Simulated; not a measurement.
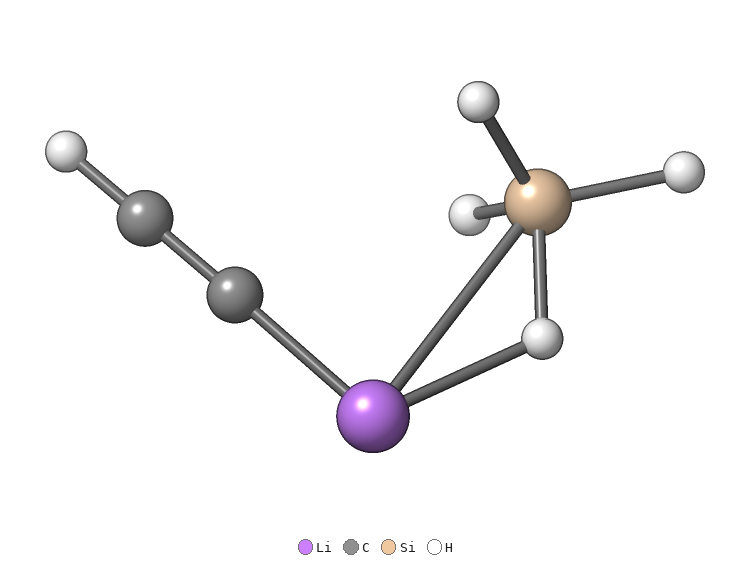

Ball-and-stick drawing of a structure. Every bond is drawn as one stick, whatever its order.

Count the atoms of each element.

C₂H₅LiSi, 9 atoms: 2 carbon, 5 hydrogen, 1 lithium and 1 silicon.

How many atoms are distinct by symmetry?

8: 1 Li, 1 C, 1 C, 1 Si, 1 H, 1 H, 2 H, 1 H.

Which point group does it belong to?

Cs.

How many bonds of each kind are drawn?

4 Si–H, 1 C–Li, 1 Li–H, 1 C–H, 1 C–C, 1 Li–Si. Sticks follow a distance rule.

The parts below concern this one geometry. Atoms keep their numbers from picture to picture. Computed geometry: PBE0-D4/def2-TZVP optimisation. No frequency run is at hand to confirm it as a minimum.

Geometry

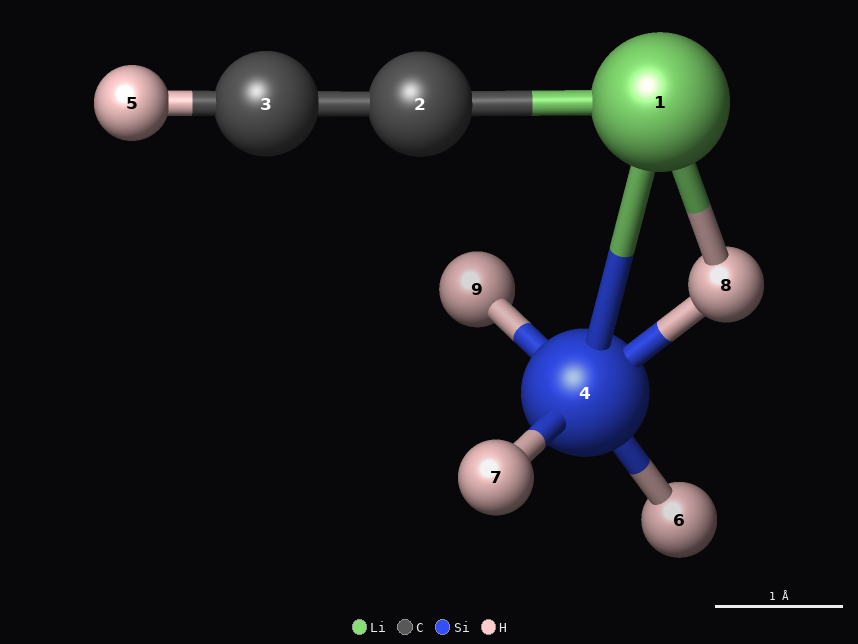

No frequency run is at hand to confirm it as a minimum.

Which atoms are bonded, and how long are the bonds?

| bond | length (Å) |
| --- | --- |
| Li1–C2 | 1.902 |
| Li1–Si4 | 2.903 |
| Li1–H8 | 1.898 |
| C2–C3 | 1.222 |
| C3–H5 | 1.067 |
| Si4–H6 | 1.490 |
| Si4–H7 | 1.475 |
| Si4–H8 | 1.510 |
| Si4–H9 | 1.475 |

Electronic properties

No frequency run is at hand to confirm it as a minimum. Method: RKS PBE0-D4/def2-TZVPP.

What is the dispersion correction?

−12.8 kJ/mol.

What is the HOMO energy (Kohn–Sham orbital)?

−6.39 eV.

Estimate the LUMO energy (Kohn–Sham orbital).

−0.98 eV.

Dipole moment

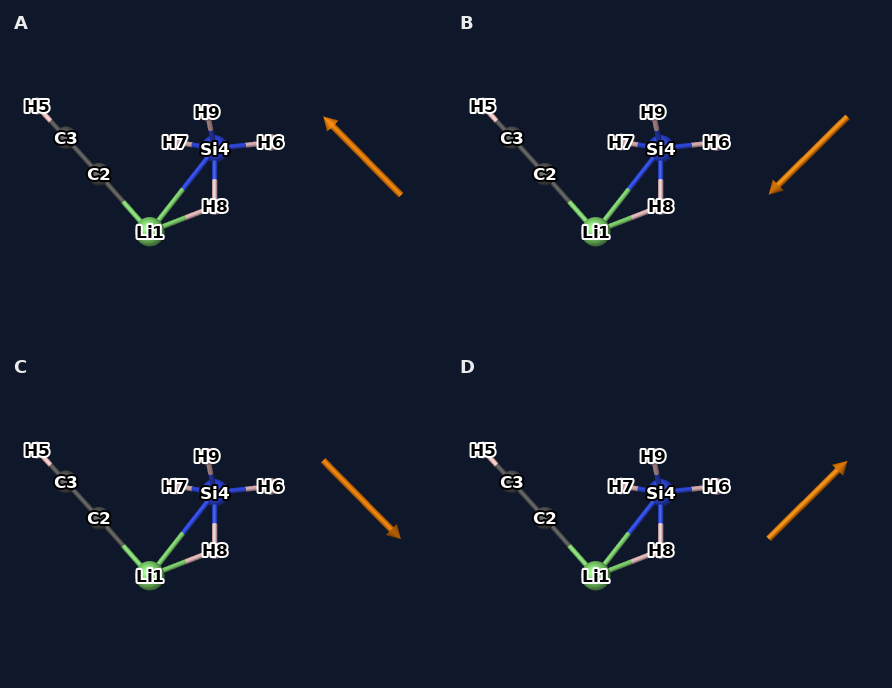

The same molecule four times, each with an arrow. No frequency run is at hand to confirm it as a minimum. Method: RKS PBE0-D4/def2-TZVP.

Which arrow points along the dipole moment, from the negative to the positive end?

C. The dipole moment is 4.69 D; it points from the side of H5 to the side of H6, H8 (the outermost atoms at the two ends).

Charges

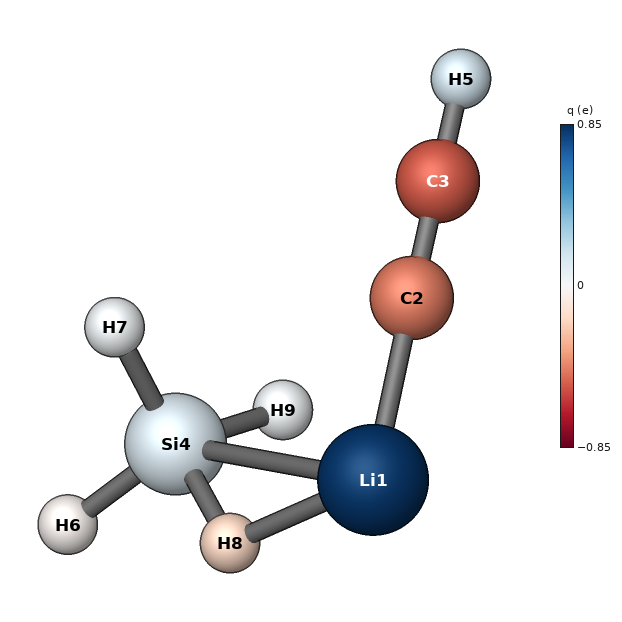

Atoms are coloured by their Mulliken charges. No frequency run is at hand to confirm it as a minimum. Level of theory: RKS PBE0-D4/def2-TZVP.

Which atom carries the highest charge (most positive or least negative)?

Li1 (0.82 e).

And the lowest?

C3 (−0.51 e).

List the Mulliken charges.

| atom | value (e) |
| --- | --- |
| Li1 | 0.82 |
| C2 | −0.43 |
| C3 | −0.51 |
| Si4 | 0.12 |
| H5 | 0.15 |
| H6 | −0.03 |
| H7 | 0.03 |
| H8 | −0.17 |
| H9 | 0.03 |

Mulliken values depend strongly on the basis set and can even reverse the polarity of a bond.

Wall time of the runs with 9 atoms in the input: PBE0-D4/def2-TZVPP, 3.2 s; PBE0-D4/def2-TZVP, 15 s. They ran on 2 threads of Arm Neoverse V2. Launch command: `dft run in.yaml --threads 2 --pin off --events-out ev --progress --plain --max-ram 4352MiB`. Each time covers all that its run computed. The hosts were shared, so the times are rough. The program was a development build.
